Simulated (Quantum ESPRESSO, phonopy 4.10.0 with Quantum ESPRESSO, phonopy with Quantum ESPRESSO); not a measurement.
# WS2, 1 layer: phonons by finite displacements, part 2 of 2

How does WS2, 1 layer vibrate?

Quantum ESPRESSO 7.5; DFT PBEsol+D3, plane waves, GBRV ultrasoft pseudopotentials (first level; the others are named where they enter).

So far. Step 4 (Force constants by phonopy, Quantum ESPRESSO PBEsol+D3 …): The lowest mode on the 3×3×1 mesh, acoustic ones at Γ apart, lies at 109 cm⁻¹.

### Step 7. Force constants by phonopy, Quantum ESPRESSO LDA (own cell)

Level of this step: DFT LDA, scalar-relativistic, plane waves, JTH PAW pseudopotentials (phonopy 4.10.0 with Quantum ESPRESSO).

The input, phonons.py:

```python
import numpy as np
import phonopy

ph = phonopy.load('phonopy_disp.yaml', produce_fc=False, is_nac=False)
f = np.load('forces.npy')
ph.forces = f - f.mean(axis=1, keepdims=True)
ph.produce_force_constants()
ph.symmetrize_force_constants()
ph.run_mesh([3, 3, 1], is_gamma_center=True)
for q, w, x in zip(ph.mesh.qpoints, ph.mesh.weights, ph.mesh.frequencies):
    print('q', np.round(q, 4), 'weight', w, 'THz', np.round(x, 3))
ph.run_mesh([15, 15, 1], is_gamma_center=True)
ph.run_thermal_properties(temperatures=[100, 300], cutoff_frequency=0.05)
for t, F, S, C in zip(*ph.thermal_properties.thermal_properties):
    print(f'T {t:.0f} K  F {F:.3f} kJ/mol  S {S:.3f} J/K/mol  Cv {C:.3f} J/K/mol')
```

The run is started by

```console
$ python phonons.py
```

Log:

```text
q [0. 0. 0.] weight 1 THz [-0.    -0.     0.     8.989  8.989 10.827 10.827 12.636 13.286]
q [0.3333 0.     0.    ] weight 6 THz [ 3.29   3.523  5.02   9.604 10.522 10.56  10.913 11.45  12.391]
q [0.3333 0.3333 0.    ] weight 2 THz [ 4.351  4.426  5.56  10.277 10.61  10.702 10.873 11.025 11.94 ]
T 100 K  F 14.718 kJ/mol  S 16.808 J/K/mol  Cv 26.285 J/K/mol
T 300 K  F 6.052 kJ/mol  S 67.514 J/K/mol  Cv 62.924 J/K/mol
```

Worked out from the results:

```yaml
mean_frequency: 284.9 cm⁻¹
highest_optical_zone_centre_mode_no_lo_to_term: 443.2 cm⁻¹
lowest_optical_zone_centre_mode: 299.9 cm⁻¹
lowest_mode_on_the_q_mesh_acoustic_ones_at_the_zone_centre_apart: 109.8 cm⁻¹
zero_point_energy_per_atom: 52.97 meV
heat_capacity_at_300_k: 21.01 J/(mol atoms K)
vibrational_entropy_at_300_k: 22.66 J/(mol atoms K)
```

No LO-TO term; unit eigenvectors of the mass-weighted matrix. Modes at Γ, with each element's share of the kinetic energy:

```csv
mode,frequency (cm⁻¹),W %,S %
1,0.0,74,26
2,0.0,74,26
3,0.0,74,26
4,299.9,0,100
5,299.9,0,100
6,361.1,26,74
7,361.1,26,74
8,421.5,0,100
9,443.2,26,74
```

Frequencies (cm⁻¹) at each irreducible wavevector; negative means imaginary. Frequencies by wavevector:

```csv
q (fractions),star,mode 1,mode 2,mode 3,mode 4,mode 5,mode 6,mode 7,mode 8,mode 9
0 0 0,1,0,0,0,299.9,299.9,361.1,361.1,421.5,443.2
0.3333 0 0,6,109.8,117.5,167.5,320.4,351,352.2,364,381.9,413.3
0.3333 0.3333 0,2,145.1,147.6,185.5,342.8,353.9,357,362.7,367.8,398.3
```

Phonopy, no LO-TO term. Phonon branches along the path, in cm⁻¹:

```csv
point,branch 1,branch 2,branch 3,branch 4,branch 5,branch 6,branch 7,branch 8,branch 9
Γ,0,0,0,300,300,361,361,422,443
M,136,141,181,328,347,350,371,375,408
K,145,148,186,343,354,357,363,368,398
Γ,0,0,0,300,300,361,361,422,443
```

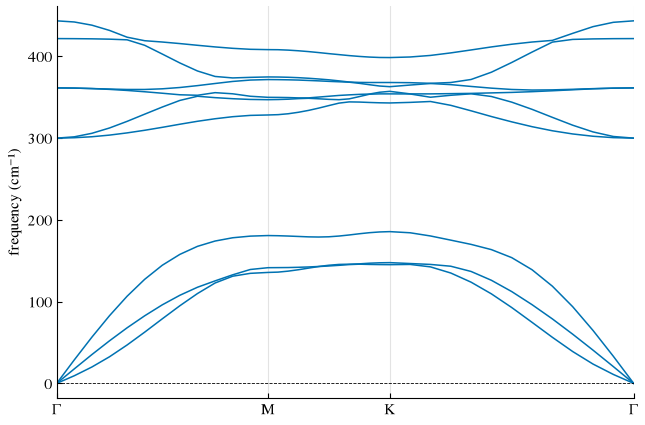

Phonon branches along the path.

The phonon density of states has structure finer than the step of the table below, so its rows give means over 25 cm⁻¹, whole bins alone (the curve runs from -10 to 466 cm⁻¹). Peaks (cm⁻¹: height): S 352.6: 0.131, 409.5: 0.0487; W 142.8: 0.0508, 178.8: 0.0349, 355.6: 0.0179.

Phonopy on the run's constants, 21x21x1 mesh, Gaussian sigma 3.4 cm-1. Table of phonon density of states by wavenumber; means over each step; values in 1/cm⁻¹/cell:

```csv
wavenumber (cm⁻¹),S,W
25,0.00106,0.00294
50,0.00168,0.00457
75,0.00257,0.00716
100,0.00365,0.0109
125,0.00664,0.0233
150,0.00518,0.0247
175,0.00370,0.0208
200,8.7e-5,4.0e-4
225,0,0
250,0,0
275,4.8e-7,0
300,0.0106,3.7e-5
325,0.0306,4.1e-4
350,0.0827,0.0104
375,0.0443,0.00723
400,0.0267,0.00402
425,0.0197,0.00234
450,8.3e-4,2.9e-4
```

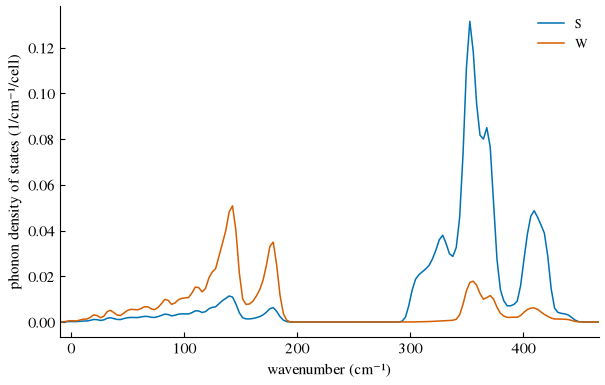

Phonon density of states against wavenumber.

Harmonic thermodynamic functions per atom, summed by phonopy over a mesh off the zone centre; melting is ignored. Thermodynamic functions:

```csv
T (K),F_vib (meV/atom),S (J/mol-atom/K),C_V (J/mol-atom/K)
0,52.97,0,0
50,52.66,1.769,3.324
100,50.76,5.719,8.799
200,40.1,14.82,17.4
300,20.53,22.66,21.01
400,-6.33,28.95,22.59
500,-39.08,34.09,23.4
600,-76.7,38.4,23.85
700,-118.5,42.1,24.13
800,-163.8,45.33,24.32
900,-212.3,48.2,24.45
1000,-263.6,50.78,24.54
```

The highest optical mode at Γ goes from 440.5 cm⁻¹ in the first level to 443.2 cm⁻¹, in a cell 0.7 % smaller, which alone would push it that way.

### Step 8. The two compared: Quantum ESPRESSO PBEsol+D3 GBRV ultrasoft 40 (own cell) and Quantum ESPRESSO LDA JTH PAW 40 (own cell)

Modes are matched by rank at each shared wavevector, so modes of unlike symmetry can be paired where their order differs.

Numbers from this step:

| Quantity | Value |
| --- | --- |
| root-mean-square difference | 3.31 cm⁻¹ |
| largest difference | 4.94 cm⁻¹ |
| root-mean-square difference on the path | 3.1 cm⁻¹ |
| largest difference on the path | 4.9 cm⁻¹ |

The 12 of 24 modes that differ most. Frequencies side by side:

```csv
q (reciprocal lattice),mode,Quantum ESPRESSO PBEsol+D3 GBRV ultrasoft 40 (own cell) (cm⁻¹),Quantum ESPRESSO LDA JTH PAW 40 (own cell) (cm⁻¹)
0 0 0,4,296.3,299.9
0 0 0,6,357.6,361.1
0 0 0,7,357.6,361.1
0 0 0,8,416.6,421.5
0.3333 0 0,4,316.8,320.4
0.3333 0 0,5,347.2,351
0.3333 0 0,7,360.1,364
0.3333 0 0,9,408.8,413.3
0.3333 0.3333 0,4,338.9,342.8
0.3333 0.3333 0,6,353.4,357
0.3333 0.3333 0,8,364.1,367.8
0.3333 0.3333 0,9,393.4,398.3
```

Lines: Quantum ESPRESSO PBEsol+D3 GBRV ultrasoft 40 (own cell). Phonon branches along the path, in cm⁻¹:

```csv
point,branch 1,branch 2,branch 3,branch 4,branch 5,branch 6,branch 7,branch 8,branch 9
Γ,0,0,0,296,296,358,358,417,440
M,135,141,178,324,343,346,368,372,403
K,144,148,183,339,350,353,360,364,393
Γ,0,0,0,296,296,358,358,417,440
```

The same for Quantum ESPRESSO LDA JTH PAW 40 (own cell):

```csv
point,branch 1,branch 2,branch 3,branch 4,branch 5,branch 6,branch 7,branch 8,branch 9
Γ,0,0,0,300,300,361,361,422,443
M,136,141,181,328,347,350,371,375,408
K,145,148,186,343,354,357,363,368,398
Γ,0,0,0,300,300,361,361,422,443
```

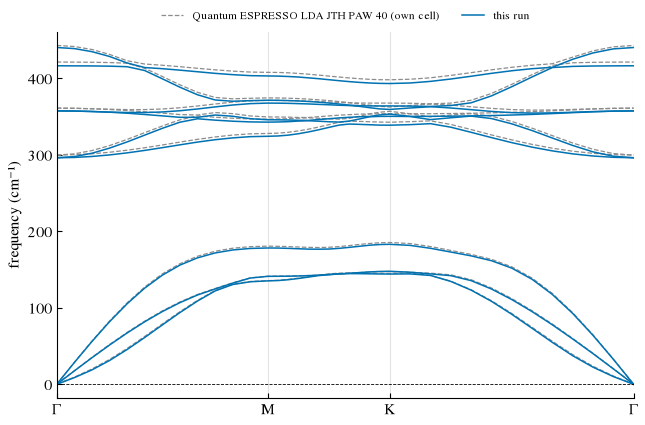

Phonon branches along the path; dashed: Quantum ESPRESSO LDA JTH PAW 40 (own cell).

Differences on the mesh leave out the acoustic modes at Γ and count each listed wavevector once.

The largest difference on the solved modes is 4.9 cm⁻¹, 1.1 % of the first level's highest frequency, between 417 and 421 cm⁻¹ as paired by rank.

### Step 9. All levels side by side

Results and cost are set side by side.

No LO-TO term in any row. Ladder, by row:

```csv
level,volume (Å³/atom),highest (cm⁻¹),mean (cm⁻¹),softest on the mesh (cm⁻¹),zero-point energy (eV/cell),CPU time (s),supercell
Quantum ESPRESSO PBEsol+D3 GBRV ultrasoft 40 (own cell),51.53,440.5,282,108.9,0.1573,14854,3x3x1
Quantum ESPRESSO LDA JTH PAW 40 (own cell),51.17,443.2,284.9,109.8,0.1589,11297,3x3x1
```

The highest mode spans 440.5 to 443.2 cm⁻¹ over the rows.

### Step 10. Outcome

```
space group after relaxation                                                     : P-6m2
highest optical zone-centre mode (no LO-TO term) (first level)                   : 440.5 cm⁻¹
lowest mode on the q mesh (acoustic ones at the zone centre apart) (first level) : 108.9 cm⁻¹
zero-point energy per atom (first level)                                         : 52.4 meV
heat capacity at 300 K (first level)                                             : 21.1 J/(mol atoms K)
highest frequency, Quantum ESPRESSO PBEsol+D3 GBRV ultrasoft 40 (own cell)       : 440.5 cm⁻¹
highest frequency, Quantum ESPRESSO LDA JTH PAW 40 (own cell)                    : 443.2 cm⁻¹
```

What this shows: Each in its own relaxed cell, Quantum ESPRESSO LDA JTH PAW 40 misses Quantum ESPRESSO PBEsol+D3 GBRV ultrasoft 40 by 0.75 % of its highest frequency (root mean square). With Quantum ESPRESSO PBEsol+D3, WS2 is stable on the wavevectors solved, and its spectrum reaches 440 cm⁻¹. Where modes are paired by rank, a crossing of modes can hide larger changes than these shares show. These are harmonic frequencies at zero temperature: anharmonic shifts and linewidths and thermal expansion are left out. Spin-orbit coupling is left out, which can matter for the heavy elements here. The sheet is repeated along c with vacuum between and no cut of the Coulomb interaction; the bending branch near Γ is rough. The cell holds a single layer. Volumes include the vacuum, so their changes are changes of area.

Wall times in the study that this comes from, which may hold more runs than are used here (Quantum ESPRESSO, WS2), all on 4 threads of Arm Neoverse N1, shared host:

| run | level | atoms | k-mesh | supercell | wall time |
| --- | --- | --- | --- | --- | --- |
| relax cell and atoms | PBEsol+D3 | 3 | 9×9×1 | – | 3.8 min |
| forces on displaced supercells | PBEsol+D3 | 3 in the unit cell | 3×3×1 | 3×3×1 | 58 min |
| forces on displaced supercells | LDA | 3 in the unit cell | 3×3×1 | 3×3×1 | 45 min |

[Host names and launcher messages were left out of these logs when they were recorded.]

[Logs are printed without paths, hosts, clocks, repeated set-up lines and the standing remarks that a program may print on its own settings, such as how far it seeks lower states.]

[Hosts, paths, dates, database ids (printed as entryN), source tags and the programs' standing remarks are cut or masked in the printed files.]
